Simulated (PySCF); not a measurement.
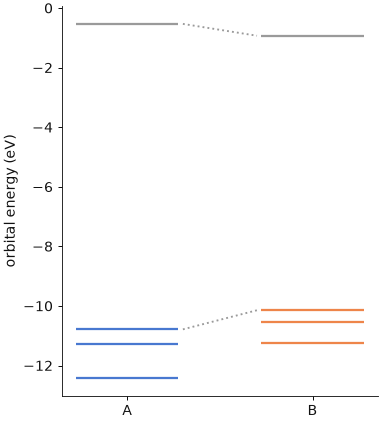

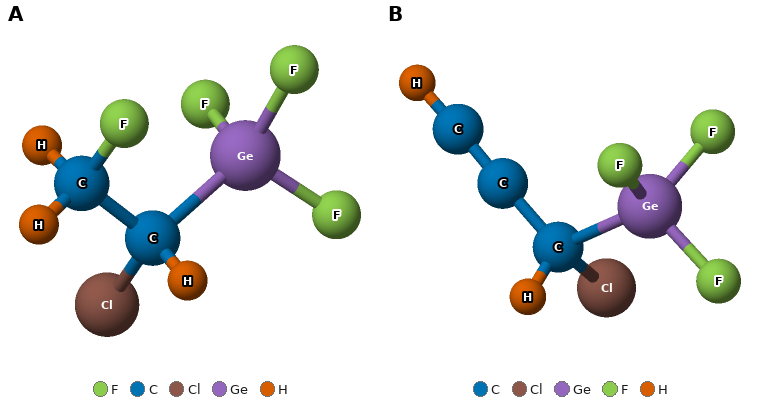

Related molecules: A is C₂H₃ClF₄Ge, SMILES FC[C@@H](Cl)[Ge]([F])([F])[F], singlet; B is C₃H₂ClF₃Ge, SMILES C#C[C@@H](Cl)[Ge]([F])([F])[F], singlet. Frontier orbital energies, CAM-B3LYP/def2-SVPD with PySCF 2.14.0, at a GFN2-xTB geometry (no frequency check); drawn are at most three filled levels and, in grey, the LUMO with any level within 0.03 eV of it; dotted lines join the HOMOs and the LUMOs.

What does the change do to the frontier levels?

From A to B the HOMO rises by 0.64 eV and the LUMO falls by 0.40 eV, so the separation goes from 10.25 to 9.22 eV.

Limits of at least one run: one conformer of a flexible molecule; the tight-binding geometry is rougher than a DFT one and adds to the error.

Run times: of two timed runs behind this (TDDFT CAM-B3LYP/def2-SVPD; inputs of 10 to 11 atoms), the shorter took 95 s of wall time and the longer 2 min, on one thread of Arm Neoverse N1. The hosts were shared, so the times are rough.
